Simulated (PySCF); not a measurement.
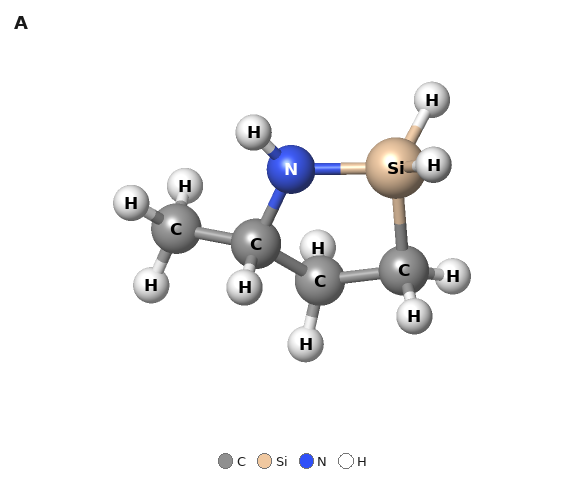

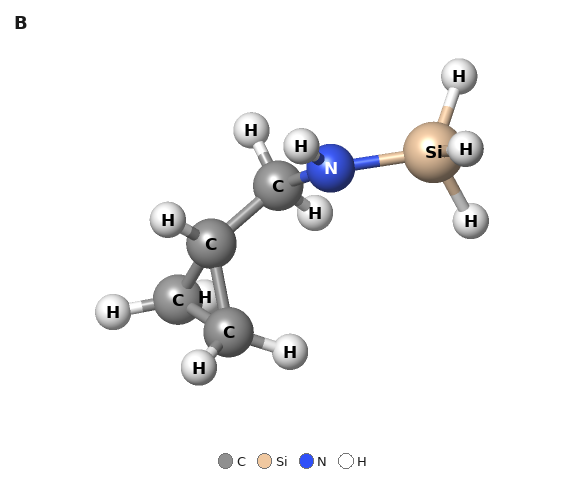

2 stationary structures of one formula. Geometries: PBE0-D3(BJ)/def2-SVP. Electronic energies: PBE0-D3(BJ)/def2-SVP (PySCF 2.14.0), without zero-point energy. No frequency run is at hand to confirm each as a minimum. Each is one conformer, not always the lowest.

### Are they conformers, stereoisomers or constitutional isomers?

They are constitutional isomers of C4H11NSi: A `C[C@H]1CC[SiH2]N1`, B `[SiH3]NCC1CC1`.

### Which is lowest in energy, and by how much?

A is lowest; B lies 32.8 kcal/mol above it.

Timing: of two timed runs behind this (PBE0-D3(BJ)/def2-SVP geometry optimisation; inputs of 17 atoms), the shorter needed 86 s of wall time and the longer 1.9 min, on one thread (processor not recorded).
